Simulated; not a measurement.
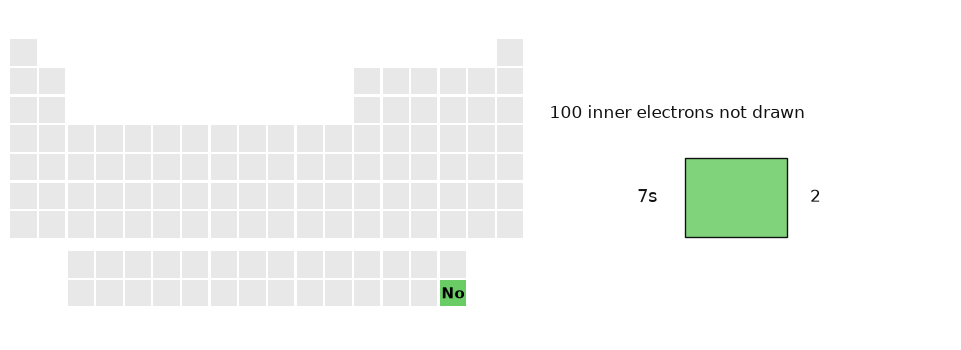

Fig. 1: Left, the place of nobelium in the periodic table; right, the outer shells as the input fills them: a box for each of the 2l + 1 orbitals, shaded by the share of the shell that is filled, with the electron count at the right.

**Atomic calculation for No**

System: the neutral nobelium atom in the configuration [Rn] 5f14 7s2.
Method: scalar-relativistic Kohn-Sham, r2SCAN, spin-polarised, spherical densities, finite nucleus (the in-house radial solver).

## Input file
```
Z 102
configuration [Rn] 5f14 7s2
relativity scalar-relativistic
functional r2scan,r2scan
spin polarised
nucleus finite rms 5.8989 fm
c 137.035999084
```

Energies in input and log are in hartree, lengths in bohr (the nuclear radius in fm).

Hardware: 1 CPU thread, shared host.

## The program's output
```
1s      1   1.0000       -5515.90147952
2s      1   1.0000       -1076.12877375
2p      1   3.0000        -856.50999826
3s      1   1.0000        -280.86032040
3p      1   3.0000        -221.12771070
3d      1   5.0000        -177.29364085
4s      1   1.0000         -75.88475571
4p      1   3.0000         -56.41558515
4d      1   5.0000         -39.62396929
4f      1   7.0000         -22.88893851
5s      1   1.0000         -17.54494918
5p      1   3.0000         -11.30894364
5d      1   5.0000          -5.49710335
5f      1   7.0000          -0.22217006
6s      1   1.0000          -2.39452310
6p      1   3.0000          -0.97685098
7s      1   1.0000          -0.15480553
1s      2   1.0000       -5515.90147952
2s      2   1.0000       -1076.12877375
2p      2   3.0000        -856.50999826
3s      2   1.0000        -280.86032040
3p      2   3.0000        -221.12771070
3d      2   5.0000        -177.29364085
4s      2   1.0000         -75.88475571
4p      2   3.0000         -56.41558515
4d      2   5.0000         -39.62396929
4f      2   7.0000         -22.88893851
5s      2   1.0000         -17.54494918
5p      2   3.0000         -11.30894364
5d      2   5.0000          -5.49710335
5f      2   7.0000          -0.22217006
6s      2   1.0000          -2.39452310
6p      2   3.0000          -0.97685098
7s      2   1.0000          -0.15480553
Etot -36546.095027188654
Ekin 45166.66189696931
Encl -94553.14181450782
Eh 13412.03434693749
Exc -571.6494565876326
err 3.629191129164047e-07
it 13
```

## Orbitals

```
orbital  occupation  energy (eV)  ⟨r⟩ (bohr)  outer maximum (bohr)
  1s up           1    −150095.3     0.01161               0.00663
1s down           1    −150095.3     0.01161               0.00663
2s down           1     −29283.0     0.04868                0.0408
  2s up           1     −29283.0     0.04868                0.0408
  2p up           3     −23306.8     0.04691                0.0361
2p down           3     −23306.8     0.04691                0.0361
  3s up           1      −7642.6      0.1260                 0.117
3s down           1      −7642.6      0.1260                 0.117
  3p up           3      −6017.2      0.1328                 0.122
3p down           3      −6017.2      0.1328                 0.122
  3d up           5      −4824.4      0.1216                 0.100
3d down           5      −4824.4      0.1216                 0.100
4s down           1      −2064.9      0.2701                 0.258
  4s up           1      −2064.9      0.2701                 0.258
  4p up           3      −1535.1      0.2955                 0.281
4p down           3      −1535.1      0.2955                 0.281
  4d up           5      −1078.2      0.3054                 0.284
4d down           5      −1078.2      0.3054                 0.284
4f down           7     −622.840      0.2946                 0.242
  4f up           7     −622.840      0.2946                 0.242
5s down           1     −477.422      0.5476                 0.525
  5s up           1     −477.422      0.5476                 0.525
  5p up           3     −307.732      0.6223                 0.589
5p down           3     −307.732      0.6223                 0.589
5d down           5     −149.584      0.7167                 0.654
  5d up           5     −149.584      0.7167                 0.654
  6s up           1      −65.158       1.211                  1.10
6s down           1      −65.158       1.211                  1.10
  6p up           3      −26.581       1.561                  1.35
6p down           3      −26.581       1.561                  1.35
  5f up           7       −6.046       1.054                 0.783
5f down           7       −6.046       1.054                 0.783
  7s up           1       −4.212       3.817                  3.19
7s down           1       −4.212       3.817                  3.19
```

## Slater integrals of the outer shells (hartree)

```csv
integral,value
"F0(7s,7s)",0.2367
"F0(7s,5f)",0.3046
"G3(7s,5f)",0.0130
"F0(7s,6p)",0.2963
"G1(7s,6p)",0.0269
"F0(5f,5f)",0.8726
"F2(5f,5f)",0.4266
"F4(5f,5f)",0.2772
"F6(5f,5f)",0.2033
"F0(5f,6p)",0.6625
"F2(5f,6p)",0.2792
"G2(5f,6p)",0.1760
"G4(5f,6p)",0.1295
"F0(6p,6p)",0.5776
```

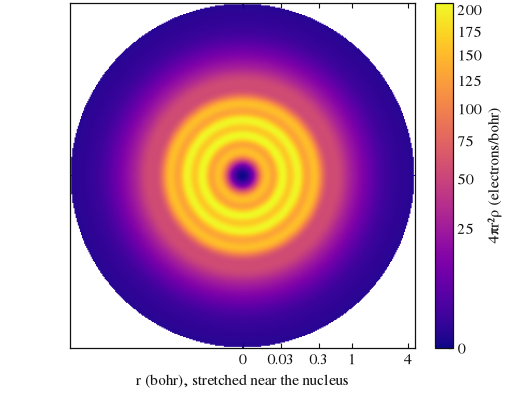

Fig. 2: The radial density 4πr²ρ as a disc about the nucleus, with the radius drawn as r to the power 0.3. There are 5 maxima, at r = 0.00685, 0.0361, 0.103, 0.249 and 0.567 bohr, parted by minima at 0.0145, 0.0643, 0.179 and 0.498 bohr, inside which lie 1.8, 10.7, 30.3 and 63.3 electrons. The outermost maximum rises little above the minimum before it. The configuration has 7 principal shells, so not every shell has a maximum of its own.

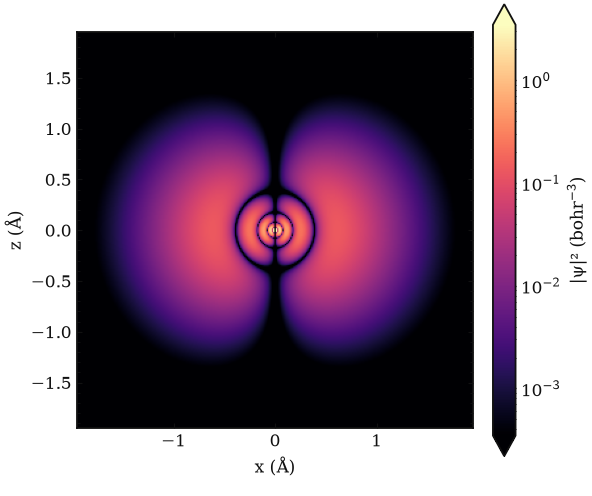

Fig. 3: One occupied orbital is shown. In the xz plane through the nucleus, the colour gives |ψ|² on a logarithmic scale. (1 bohr = 0.529 Å.) The radial function comes from the spherical calculation and is multiplied by a real spherical harmonic; the overall sign is chosen so that the largest lobe of P(r) is positive; at the scalar-relativistic level it is the large component. It is 6p(x). It has the nodal plane yz and 4 radial nodes, at r = 0.0517, 0.147, 0.332 and 0.736 bohr; only the outer 3 can be made out at this scale. The outermost maximum of P² lies at 1.35 bohr, ⟨r⟩ = 1.56 bohr, 90 % of the charge lies within 2.28 bohr, and the eigenvalue is −26.6 eV, with 6 electrons in the shell.

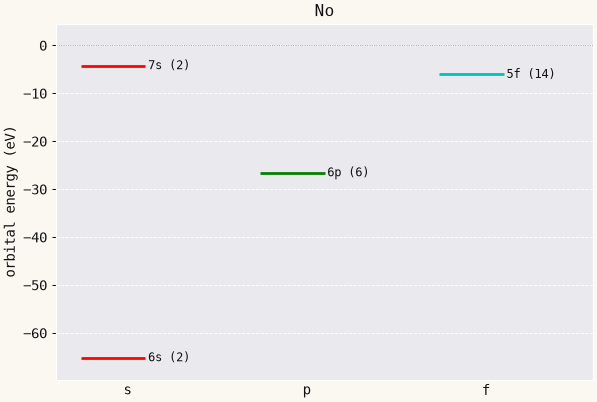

Fig. 4: The outer levels are drawn by angular momentum (occupations in brackets). The highest occupied level is 7s at −4.21 eV. From the top down the occupied levels run 7s (−4.21 eV), 5f (−6.05 eV), 6p (−26.6 eV), 6s (−65.2 eV).

## Summary

| quantity | value |
| --- | --- |
| outcome | converged |
| total energy | −36546.0950 hartree |
| kinetic energy | 45166.6619 hartree |
| electron–nucleus energy | −94553.1418 hartree |
| Hartree energy | 13412.0343 hartree |
| exchange–correlation energy | −571.649457 hartree |
| radius at density 0.001 e/bohr³ | 4.99 bohr |
| SCF iterations | 13 |

The run behind this took 0.45 s of wall time on one thread (processor not recorded).
